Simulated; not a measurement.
# Geometry relaxation of PtTe₂ (part 1 of 2)

- system: PtTe₂ (slab, 6 atoms in the cell)
- method: DFT PBE+D3(BJ), scalar-relativistic, plane waves, PAW, PAW set soft_1, no spin polarisation

The input holds or restrains some coordinates. Forces given for the steps count only the free coordinates.

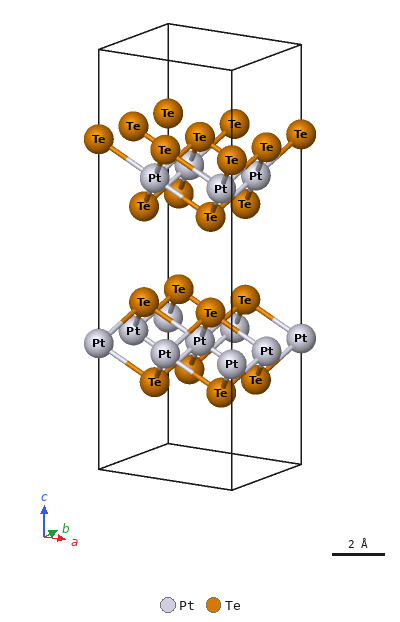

Figure 1. The input geometry (ball-and-stick view of the 2 × 2 repeat of the cell, with the vacuum cut short, seen slightly off an axis). An atom can appear more than once, as a periodic image.

## The input
```yaml
crystal:
  lattice:
    - [3.9737191314, 0.0, 0.0]
    - [-1.9868595657, 3.4413417153, 0.0]
    - [0.0, 0.0, 23.132510464]
  atoms:
    - { symbol: Pt, position: [0.0, 0.0, 0.2554036504] }
    - { symbol: Te, position: [0.3333333333, 0.6666666667, 0.3162758856] }
    - { symbol: Te, position: [0.6666666667, 0.3333333333, 0.1945314153] }
    - { symbol: Pt, position: [-0.3333333333, 0.3333333333, 0.5384362786] }
    - { symbol: Te, position: [0.0, 1.0, 0.5993085137] }
    - { symbol: Te, position: [0.3333333333, 0.6666666667, 0.4775640434] }
basis:
  ecutwfc: 420
kpoints:
  mp_grid: { grid: [9, 9, 1] }
hamiltonian:
  xc: pbe
  pseudopotentials: { kind: paw, paw: { folder: soft_1 } }
  dispersion: d3bj
scf:
  occupations: { method: gaussian, width: 0.05 }
output:
  forces: true
  eigenvalues: true
relax:
  adjacent_minimum: "off"
  f_tol: 0.003
  max_steps: 20
  constraints: [{ site: 2 }, { sites: [0, 1, 3, 4, 5], fix: xy }]
efield:
  axis: 3
  dipole_correction: true
  ramp_width: 0.04
```

Machine: 1 thread of Arm Neoverse V2, 24 GiB of memory available, shared host.

Launch command:
```bash
dft run input.yaml --threads 1 --pin off --max-ram 3072MiB --backend cpu --events-out ev --progress --plain --runs-dir out
```

## The program's output
```
Engine: dft, aarch64-unknown-linux-gnu
Pseudopotentials: kind: paw
Pseudopotential: Pt, paw, valence charge 18, recommended cutoff 420 eV (normal), [file]
Pseudopotential: Te, paw, valence charge 16, recommended cutoff 420 eV (normal), [file]
Functional definition: PBE
  parameter kappa = 0.804
  parameter beta = 0.06672455060314922
  exchange = pbe_x(kappa = kappa, mu = beta*pi^2/3)
  correlation = pbe_c(beta = beta)
Crystal: 6 atoms, lattice volume = 316.335 Å³
Basis set: ecut = 420 eV, 6269 PW (Γ), exchange–correlation on 54×54×320 points (8 copies of the dense FFT grid, shifted against one another)
Bands: 60, of which v1, the nominal top of the filled ones, is band 50 counted from 1 (49 counted from 0)
Symmetry: 6 space group operations
k-points: 12 of 81 (time reversal used)
Non-local potential: Pt, projectors of the file, l = 0: 3, l = 1: 2, l = 2: 2, l = 3: 1
Non-local potential: Te, projectors of the file, l = 0: 2, l = 1: 2, l = 2: 2, l = 3: 1
PAW form: soft (Blöchl's): semilocal exchange-correlation on the pseudo side does not see the compensation charge
PAW one-centre angular grid: Pt, 590 points (default); XC on 64 Gauss nodes
PAW one-centre angular grid: Te, 590 points (default); XC on 64 Gauss nodes
Initial density: superposition of atomic densities (neutral atoms: chi_scale 0, normalization atom)
Initial wavefunctions: pseudopotential atomic-orbital guess
Functional: x = pbe(κ = 0.804, μ = 0.2195149727645171), c = pbe(β = 0.06672455060314922)
SCF iter   1: F=—  HF=-52974.975277 eV  |F-HF|=—  |Δ(HF+E_count)|=         —  Δρ=3.96e-2  dr2=4.60e0  ethr=3.10e-3  p=0.000 e·Å  D=1.81e-7 V/Å  ΔV_dip=-0.00 eV  dr2_dipole=2.58e-8  V_vac-E_F(+/−)=4.46/4.46 eV  ⟨swp⟩=10.4  Hψ=3164  notcnv=0  defer=5
efield: sawtooth ramp at fractional position 0.8769 (placed from the atoms, in the widest stretch of the axis that holds none; the zero of the levels goes with the place), width 0.0400; the density the first Hamiltonian is built on has a dipole p = 0.000 e·Å; the dipole correction subtracts the counter field D = 1.81e-7 V/Å, which shifts the + side's vacuum level by -0.00 eV against the − side's; the planar-averaged density in the ramp window peaks in size at 6.0e-6 e/Å³
preconditioner: auto → Resta (q_TF=auto, 2.252 Å⁻¹)  ε∞=3.7  [insulator: Δε(μ)=0.577 eV  Ē_g=8.411 eV  σ=0.050 eV  W_gap=1.00  n_scr=70 (ndim 8)  ℏωp=13.8 eV  f_vac=0.466  D(μ)=0.00/eV (n_scr^D=0)  ε∞_Penn≈3.7  vacuum switching on, ρ_ref=5.1e-3 e/Å³]
SCF iter   2: F=—  HF=-52974.375151 eV  |F-HF|=—  |Δ(HF+E_count)|=   6.00e-1  Δρ=1.59e-2  dr2=1.57e0  ethr=3.10e-3  p=0.000 e·Å  D=2.21e-5 V/Å  ΔV_dip=-0.00 eV  dr2_dipole=2.14e-7  V_vac-E_F(+/−)=4.75/4.75 eV  ⟨swp⟩=3.0  Hψ=1512  notcnv=0  defer=64
preconditioner: auto → LDOS  [insulator: Δε(μ)=0.134 eV  Ē_g=8.669 eV  σ=0.050 eV  W_gap=0.94  n_scr=70 (ndim 8)  ℏωp=13.8 eV  f_vac=0.468  D(μ)=0.62/eV (n_scr^D=4)  ε∞_Penn≈3.6  β→1.0]
SCF iter   3: F=—  HF=-52974.127627 eV  |F-HF|=—  |Δ(HF+E_count)|=   2.48e-1  Δρ=5.44e-3  dr2=8.92e-2  ethr=1.57e-3  p=-0.000 e·Å  D=-1.21e-4 V/Å  ΔV_dip=0.00 eV  dr2_dipole=1.28e-6  V_vac-E_F(+/−)=4.27/4.27 eV  ⟨swp⟩=2.9  Hψ=995  notcnv=0  defer=59
SCF iter   4: F=—  HF=-52974.126433 eV  |F-HF|=—  |Δ(HF+E_count)|=   1.19e-3  Δρ=2.27e-3  dr2=3.59e-2  ethr=8.92e-5  p=0.000 e·Å  D=4.27e-5 V/Å  ΔV_dip=-0.00 eV  dr2_dipole=2.25e-7  V_vac-E_F(+/−)=4.37/4.37 eV  ⟨swp⟩=3.0  Hψ=1314  notcnv=0  defer=55
SCF iter   5: F=—  HF=-52974.117680 eV  |F-HF|=—  |Δ(HF+E_count)|=   8.75e-3  Δρ=3.60e-4  dr2=1.30e-3  ethr=3.59e-5  p=-0.000 e·Å  D=-6.60e-5 V/Å  ΔV_dip=0.00 eV  dr2_dipole=5.36e-7  V_vac-E_F(+/−)=4.28/4.28 eV  ⟨swp⟩=3.0  Hψ=1474  notcnv=0  defer=55
SCF iter   6: F=—  HF=-52974.117820 eV  |F-HF|=—  |Δ(HF+E_count)|=   1.40e-4  Δρ=1.75e-4  dr2=8.23e-4  ethr=1.30e-6  p=0.000 e·Å  D=1.53e-6 V/Å  ΔV_dip=-0.00 eV  dr2_dipole=3.10e-8  V_vac-E_F(+/−)=4.29/4.29 eV  ⟨swp⟩=2.2  Hψ=846  notcnv=0  defer=55
SCF iter   7: F=—  HF=-52974.117798 eV  |F-HF|=—  |Δ(HF+E_count)|=   2.26e-5  Δρ=8.17e-5  dr2=1.28e-4  ethr=8.23e-7  p=0.000 e·Å  D=6.28e-7 V/Å  ΔV_dip=-0.00 eV  dr2_dipole=1.72e-10  V_vac-E_F(+/−)=4.29/4.29 eV  ⟨swp⟩=1.5  Hψ=673  notcnv=0  defer=55
SCF iter   8: F=—  HF=-52974.117849 eV  |F-HF|=—  |Δ(HF+E_count)|=   5.12e-5  Δρ=2.30e-5  dr2=7.59e-6  ethr=1.28e-7  p=-0.000 e·Å  D=-8.56e-6 V/Å  ΔV_dip=0.00 eV  dr2_dipole=4.58e-9  V_vac-E_F(+/−)=4.29/4.29 eV  ⟨swp⟩=1.8  Hψ=798  notcnv=0  defer=55
iter 9 did not close the SCF: its close was put off until two iterations running show no level that it waits for move by more than its bar (scf_convergence_deferred on its scf_iter line)
SCF iter   9: F=-52974.117850 eV  HF=-52974.117850 eV  |F-HF|=5.03e-8  |Δ(HF+E_count)|=   1.17e-6  Δρ=4.65e-6  dr2=1.52e-7  ethr=2.25e-10  p=0.000 e·Å  D=2.23e-6 V/Å  ΔV_dip=-0.00 eV  dr2_dipole=3.76e-10  V_vac-E_F(+/−)=4.29/4.29 eV  ⟨swp⟩=14.4  Hψ=4077  notcnv=0
iter 10 did not close the SCF: its close was put off until two iterations running show no level that it waits for move by more than its bar (scf_convergence_deferred on its scf_iter line)
SCF iter  10: F=-52974.117850 eV  HF=-52974.117850 eV  |F-HF|=3.02e-8  |Δ(HF+E_count)|=   5.16e-8  Δρ=1.81e-6  dr2=3.12e-8  ethr=1.52e-10  p=-0.000 e·Å  D=-7.04e-6 V/Å  ΔV_dip=0.00 eV  dr2_dipole=8.11e-9  V_vac-E_F(+/−)=4.29/4.29 eV  ⟨swp⟩=4.0  Hψ=2435  notcnv=0
SCF iter  11: F=-52974.117850 eV  HF=-52974.117850 eV  |F-HF|=4.26e-9  |Δ(HF+E_count)|=   1.39e-9  Δρ=7.25e-7  dr2=5.09e-9  ethr=3.12e-11  p=0.000 e·Å  D=1.06e-6 V/Å  ΔV_dip=-0.00 eV  dr2_dipole=6.18e-10  V_vac-E_F(+/−)=4.29/4.29 eV  ⟨swp⟩=2.8  Hψ=2335  notcnv=0
SCF 1 converged in 11 iterations: F = -52974.117850 eV  dr2 = 5.09e-9
  greatest PAW one-centre occupation: 1.000 electrons in one spin orbital (limit 2), on the Pt atom at site 3 (counted from 0), in its partial waves of l = 0
relax step   1: F+E_penalty+E_count = -52974.11784998 eV  Δ(F+E_penalty+E_count) = +0.000e0 eV  max|allowed force component| = 4.404e-2 eV/Å  Δτ_max = 0.0000 Å  (11 SCF iters, dr2 threshold 2.25e-7 eV, accepted)
Initial density: handed on by an earlier stage of this run
Initial wavefunctions: those handed on with the density
iter 1 solved again at ethr=2.02e-5 eV; its pass at ethr=3.10e-3 eV (dr2=2.02e-2 eV) is discarded
SCF iter   1: F=—  HF=-52974.116374 eV  |F-HF|=—  |Δ(HF+E_count)|=         —  Δρ=4.51e-3  dr2=1.97e-2  ethr=2.02e-5  p=0.000 e·Å  D=3.40e-6 V/Å  ΔV_dip=-0.00 eV  dr2_dipole=1.11e-4  V_vac-E_F(+/−)=4.29/4.29 eV  ⟨swp⟩=2.0  Hψ=2526  notcnv=0  defer=57
efield: sawtooth ramp at fractional position 0.8769 (handed on by an earlier solve), width 0.0400; the density the first Hamiltonian is built on has a dipole p = 0.000 e·Å; the dipole correction subtracts the counter field D = 3.40e-6 V/Å, which shifts the + side's vacuum level by -0.00 eV against the − side's; the planar-averaged density in the ramp window peaks in size at 6.4e-6 e/Å³
preconditioner: auto → Resta (q_TF=auto, 2.252 Å⁻¹)  ε∞=3.7  [insulator: Δε(μ)=0.355 eV  Ē_g=8.480 eV  σ=0.050 eV  W_gap=1.00  n_scr=70 (ndim 8)  ℏωp=13.8 eV  f_vac=0.479  D(μ)=0.00/eV (n_scr^D=0)  ε∞_Penn≈3.7  vacuum switching on, ρ_ref=5.2e-3 e/Å³]
SCF iter   2: F=—  HF=-52974.115118 eV  |F-HF|=—  |Δ(HF+E_count)|=   1.26e-3  Δρ=2.35e-3  dr2=5.13e-3  ethr=1.97e-5  p=-0.003 e·Å  D=-1.55e-3 V/Å  ΔV_dip=0.04 eV  dr2_dipole=1.79e-4  V_vac-E_F(+/−)=4.32/4.29 eV  ⟨swp⟩=1.8  Hψ=700  notcnv=0  defer=57
SCF iter   3: F=—  HF=-52974.116237 eV  |F-HF|=—  |Δ(HF+E_count)|=   1.12e-3  Δρ=7.40e-4  dr2=9.07e-3  ethr=5.13e-6  p=0.007 e·Å  D=3.96e-3 V/Å  ΔV_dip=-0.09 eV  dr2_dipole=5.04e-3  V_vac-E_F(+/−)=4.24/4.33 eV  ⟨swp⟩=2.0  Hψ=1200  notcnv=0  defer=57  recentre
SCF iter   4: F=—  HF=-52974.115298 eV  |F-HF|=—  |Δ(HF+E_count)|=   9.38e-4  Δρ=2.16e-4  dr2=4.00e-4  ethr=5.13e-6  p=-0.002 e·Å  D=-1.28e-3 V/Å  ΔV_dip=0.03 eV  dr2_dipole=2.19e-4  V_vac-E_F(+/−)=4.31/4.29 eV  ⟨swp⟩=2.0  Hψ=792  notcnv=0  defer=57
SCF iter   5: F=—  HF=-52974.115271 eV  |F-HF|=—  |Δ(HF+E_count)|=   2.71e-5  Δρ=1.13e-4  dr2=7.46e-5  ethr=4.00e-7  p=-0.000 e·Å  D=-1.52e-4 V/Å  ΔV_dip=0.00 eV  dr2_dipole=5.28e-6  V_vac-E_F(+/−)=4.30/4.30 eV  ⟨swp⟩=2.0  Hψ=855  notcnv=0  defer=57
SCF iter   6: F=—  HF=-52974.115339 eV  |F-HF|=—  |Δ(HF+E_count)|=   6.77e-5  Δρ=4.00e-5  dr2=2.54e-5  ethr=7.46e-8  p=-0.000 e·Å  D=-1.81e-4 V/Å  ΔV_dip=0.00 eV  dr2_dipole=4.38e-7  V_vac-E_F(+/−)=4.30/4.29 eV  ⟨swp⟩=2.0  Hψ=892  notcnv=0  defer=57
SCF iter   7: F=—  HF=-52974.115340 eV  |F-HF|=—  |Δ(HF+E_count)|=   4.18e-7  Δρ=2.51e-5  dr2=4.91e-6  ethr=2.54e-8  p=-0.000 e·Å  D=-1.07e-4 V/Å  ΔV_dip=0.00 eV  dr2_dipole=2.20e-9  V_vac-E_F(+/−)=4.30/4.30 eV  ⟨swp⟩=2.0  Hψ=783  notcnv=0  defer=57
SCF iter   8: F=—  HF=-52974.115341 eV  |F-HF|=—  |Δ(HF+E_count)|=   1.24e-6  Δρ=1.00e-5  dr2=5.97e-7  ethr=4.91e-9  p=-0.000 e·Å  D=-6.80e-5 V/Å  ΔV_dip=0.00 eV  dr2_dipole=1.99e-9  V_vac-E_F(+/−)=4.30/4.30 eV  ⟨swp⟩=2.0  Hψ=911  notcnv=0  defer=57
SCF iter   9: F=—  HF=-52974.115341 eV  |F-HF|=—  |Δ(HF+E_count)|=   3.59e-7  Δρ=5.34e-6  dr2=1.93e-7  ethr=5.97e-10  p=-0.000 e·Å  D=-4.26e-5 V/Å  ΔV_dip=0.00 eV  dr2_dipole=1.10e-9  V_vac-E_F(+/−)=4.30/4.30 eV  ⟨swp⟩=2.0  Hψ=887  notcnv=0  defer=57
SCF iter  10: F=-52974.115341 eV  HF=-52974.115341 eV  |F-HF|=1.04e-8  |Δ(HF+E_count)|=   2.24e-8  Δρ=1.82e-6  dr2=1.42e-8  ethr=1.21e-10  p=-0.000 e·Å  D=-3.91e-5 V/Å  ΔV_dip=0.00 eV  dr2_dipole=2.19e-12  V_vac-E_F(+/−)=4.30/4.30 eV  ⟨swp⟩=14.8  Hψ=3253  notcnv=0
SCF 2 converged in 10 iterations: F = -52974.115341 eV  dr2 = 1.42e-8
  greatest PAW one-centre occupation: 1.000 electrons in one spin orbital (limit 2), on the Pt atom at site 0 (counted from 0), in its partial waves of l = 0
relax step   2: F+E_penalty+E_count = -52974.11534118 eV  Δ(F+E_penalty+E_count) = +2.509e-3 eV  max|allowed force component| = 1.599e-1 eV/Å  Δτ_max = 0.0829 Å  (10 SCF iters, dr2 threshold 1.21e-7 eV, rejected (line search))
SCF iter   1: F=—  HF=-52974.118645 eV  |F-HF|=—  |Δ(HF+E_count)|=         —  Δρ=2.23e-3  dr2=4.95e-3  ethr=5.16e-5  p=-0.000 e·Å  D=-3.96e-5 V/Å  ΔV_dip=0.00 eV  dr2_dipole=2.82e-5  V_vac-E_F(+/−)=4.30/4.30 eV  ⟨swp⟩=4.7  Hψ=1727  notcnv=0  defer=57
efield: sawtooth ramp at fractional position 0.8769 (handed on by an earlier solve), width 0.0400; the density the first Hamiltonian is built on has a dipole p = -0.000 e·Å; the dipole correction subtracts the counter field D = -3.96e-5 V/Å, which shifts the + side's vacuum level by +0.00 eV against the − side's; the planar-averaged density in the ramp window peaks in size at 7.7e-6 e/Å³
preconditioner: auto → Resta (q_TF=auto, 2.252 Å⁻¹)  ε∞=3.7  [insulator: Δε(μ)=0.314 eV  Ē_g=8.458 eV  σ=0.050 eV  W_gap=1.00  n_scr=70 (ndim 8)  ℏωp=13.8 eV  f_vac=0.478  D(μ)=0.00/eV (n_scr^D=0)  ε∞_Penn≈3.7  vacuum switching on, ρ_ref=5.2e-3 e/Å³]
SCF iter   2: F=—  HF=-52974.118304 eV  |F-HF|=—  |Δ(HF+E_count)|=   3.41e-4  Δρ=1.16e-3  dr2=1.32e-3  ethr=4.95e-6  p=0.001 e·Å  D=7.31e-4 V/Å  ΔV_dip=-0.02 eV  dr2_dipole=6.80e-5  V_vac-E_F(+/−)=4.29/4.30 eV  ⟨swp⟩=1.8  Hψ=893  notcnv=0  defer=57
SCF iter   3: F=—  HF=-52974.118690 eV  |F-HF|=—  |Δ(HF+E_count)|=   3.86e-4  Δρ=3.86e-4  dr2=3.79e-3  ethr=1.32e-6  p=-0.005 e·Å  D=-2.65e-3 V/Å  ΔV_dip=0.06 eV  dr2_dipole=2.46e-3  V_vac-E_F(+/−)=4.33/4.27 eV  ⟨swp⟩=2.0  Hψ=1179  notcnv=0  defer=57  recentre
SCF iter   4: F=—  HF=-52974.118332 eV  |F-HF|=—  |Δ(HF+E_count)|=   3.57e-4  Δρ=1.01e-4  dr2=5.22e-5  ethr=1.32e-6  p=0.001 e·Å  D=4.29e-4 V/Å  ΔV_dip=-0.01 eV  dr2_dipole=2.00e-5  V_vac-E_F(+/−)=4.29/4.30 eV  ⟨swp⟩=2.0  Hψ=787  notcnv=0  defer=57
SCF iter   5: F=—  HF=-52974.118388 eV  |F-HF|=—  |Δ(HF+E_count)|=   5.55e-5  Δρ=5.63e-5  dr2=3.18e-5  ethr=5.22e-8  p=0.000 e·Å  D=1.26e-5 V/Å  ΔV_dip=-0.00 eV  dr2_dipole=9.91e-7  V_vac-E_F(+/−)=4.29/4.29 eV  ⟨swp⟩=2.0  Hψ=878  notcnv=0  defer=57
SCF iter   6: F=—  HF=-52974.118387 eV  |F-HF|=—  |Δ(HF+E_count)|=   9.04e-7  Δρ=2.12e-5  dr2=5.71e-6  ethr=3.18e-8  p=0.000 e·Å  D=5.64e-5 V/Å  ΔV_dip=-0.00 eV  dr2_dipole=1.26e-7  V_vac-E_F(+/−)=4.29/4.30 eV  ⟨swp⟩=2.0  Hψ=775  notcnv=0  defer=57
SCF iter   7: F=—  HF=-52974.118387 eV  |F-HF|=—  |Δ(HF+E_count)|=   2.76e-7  Δρ=1.40e-5  dr2=1.26e-6  ethr=5.71e-9  p=0.000 e·Å  D=2.96e-5 V/Å  ΔV_dip=-0.00 eV  dr2_dipole=1.69e-9  V_vac-E_F(+/−)=4.29/4.29 eV  ⟨swp⟩=2.0  Hψ=850  notcnv=0  defer=57
SCF iter   8: F=—  HF=-52974.118387 eV  |F-HF|=—  |Δ(HF+E_count)|=   3.24e-7  Δρ=6.09e-6  dr2=1.95e-7  ethr=1.26e-9  p=0.000 e·Å  D=1.55e-5 V/Å  ΔV_dip=-0.00 eV  dr2_dipole=1.60e-10  V_vac-E_F(+/−)=4.29/4.29 eV  ⟨swp⟩=2.0  Hψ=907  notcnv=0  defer=57
SCF iter   9: F=-52974.118387 eV  HF=-52974.118387 eV  |F-HF|=7.86e-10  |Δ(HF+E_count)|=   1.06e-7  Δρ=2.82e-6  dr2=4.87e-8  ethr=1.00e-10  p=0.000 e·Å  D=7.52e-6 V/Å  ΔV_dip=-0.00 eV  dr2_dipole=1.78e-10  V_vac-E_F(+/−)=4.29/4.29 eV  ⟨swp⟩=14.2  Hψ=3175  notcnv=0
SCF 3 converged in 9 iterations: F = -52974.118387 eV  dr2 = 4.87e-8
relax step   3: F+E_penalty+E_count = -52974.11838739 eV  Δ(F+E_penalty+E_count) = -5.374e-4 eV  max|allowed force component| = 6.464e-3 eV/Å  Δτ_max = 0.0392 Å  (9 SCF iters, dr2 threshold 1.00e-7 eV, accepted)
```
